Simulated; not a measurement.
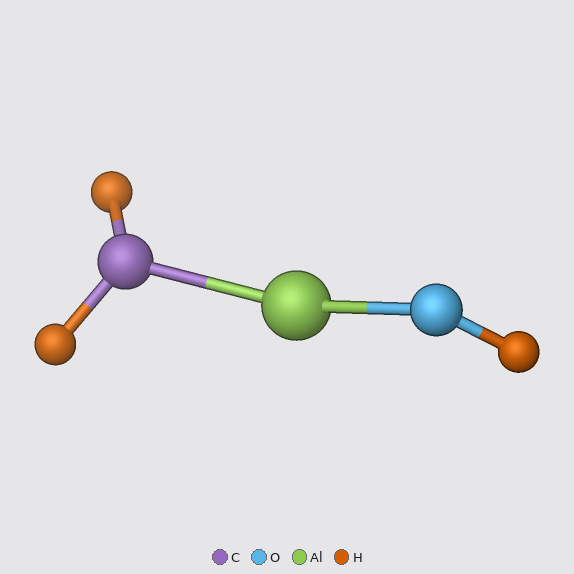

Figure made from data computed with an electronic-structure code.

Ball-and-stick drawing of a structure. Every bond is drawn as one stick, whatever its order.

What does the picture show?

Formula CH3AlO. The point group is Cs. Coordination, clear cases only: 1 O bent; 1 Al bent.

Timing: the PBE0-D4/def2-TZVP run behind this (6 atoms in its input) took 9 s on 2 threads of Intel Xeon Platinum 8488C. The host was shared, so the time is rough. The program was a development build.
